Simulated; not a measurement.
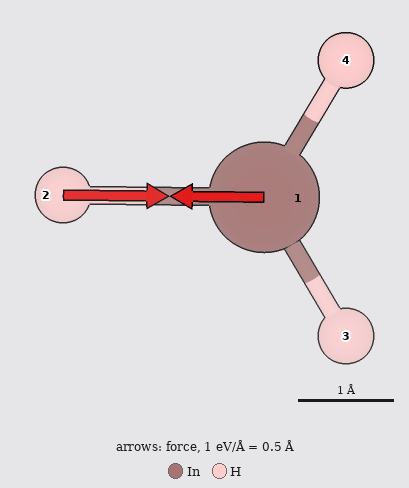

Starting geometry of InH3 with the computed forces as red arrows. The picture is a ball-and-stick view, seen from a free direction.

Level of theory: RKS PBE0-D4/def2-TZVP. Set-up: held fixed: the distance between atoms 1 (In) and 2 (H), counting from 1; force threshold 0.005 eV/Å; at most 200 steps.

Is this structure relaxed? If not, where do the atoms go?

It isn't relaxed: the largest force vector, on H2, is 2.25 eV/Å. The final displacements have little in common with the starting forces (cosine between the two patterns 0.09). The largest moves after the best rigid fit, 0.069 Å, are those of H3 and H4. Largest moves by element: H 0.069 Å, In 0.051 Å. Near-neighbour distances that change, for instance: In1–H3 1.724 → 1.717 Å. Bond angles that change, for instance: H3–In1–H4 120.0° → 127.5°, H2–In1–H3 120.0° → 116.3°. The energy falls by 0.016 eV in 3 geometry steps. Largest force component left free by the constraints: 0.14 eV/Å at the start, 0.003 eV/Å at the end. Cost: 3.9 s on 2 threads of Arm Neoverse V2 (shared host).
